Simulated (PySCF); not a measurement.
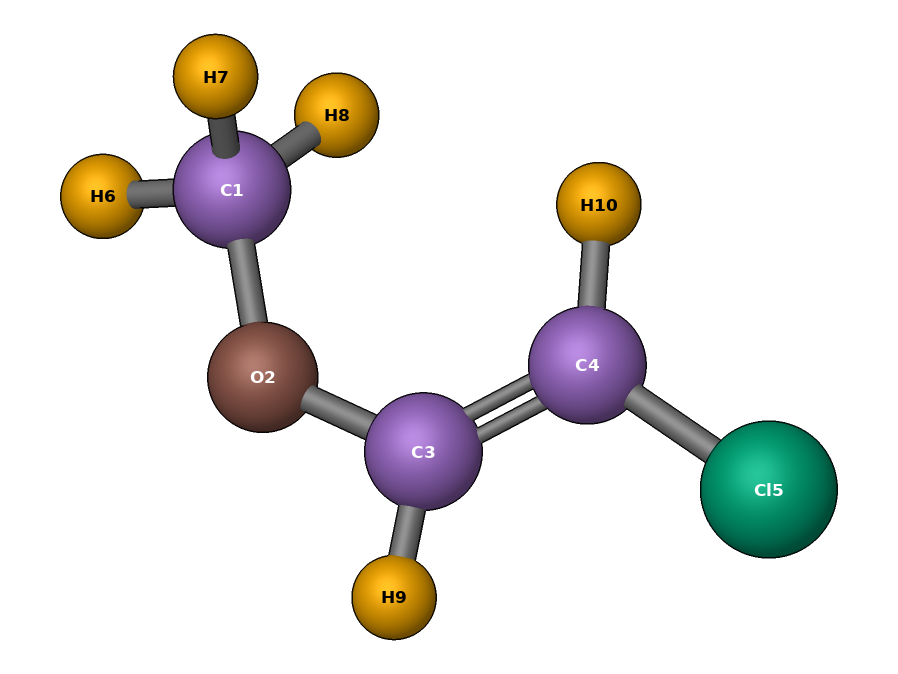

The questions are on isotropic NMR shieldings of the C atoms. Geometry: a frame of a GFN2-xTB molecular-dynamics simulation, not a minimum. Properties computed with GIAO PBE0/pcSseg-1 NMR shielding, non-relativistic, gas phase (PySCF 2.14.0).

Give the isotropic NMR shieldings of the C atoms atom by atom.

```tsv
atom	σ (ppm)
C1	131.5
C3	32.0
C4	89.5
```

Cost: the PBE0/pcSseg-1 NMR shielding run behind this (10 atoms in its input) needed 20 s on one thread (processor not recorded).
